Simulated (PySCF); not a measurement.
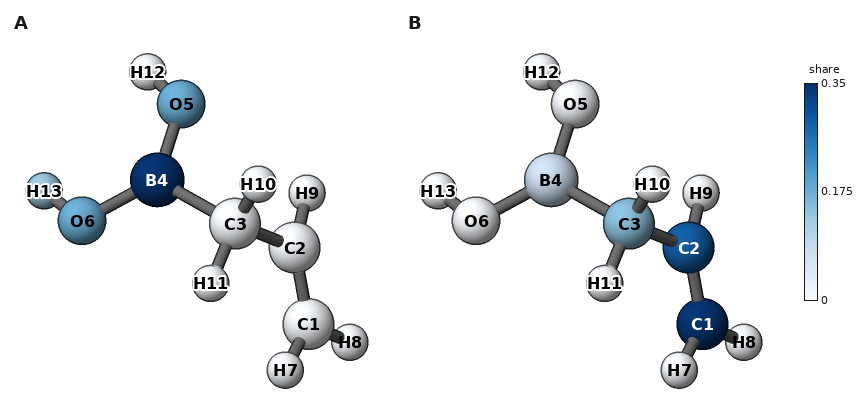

Each panel colours the atoms by their Löwdin share in one orbital (up to four of the largest shares; other atoms are shown as zero). Geometry: a distorted geometry made from a computed GFN2-xTB structure, not a minimum. Computed with PBE0/def2-SVPD (PySCF 2.14.0).

Question: The panels show the HOMO, LUMO, in some order. Which is which?

Answer: A: LUMO, −0.35 eV; B4 0.34, O6 0.17, O5 0.17, H13 0.14
B: HOMO, −7.14 eV; C1 0.34, C2 0.29, C3 0.15, B4 0.07

The TDDFT PBE0/def2-SVPD run behind this (13 atoms in its input) took 22 s on one thread (processor not recorded).
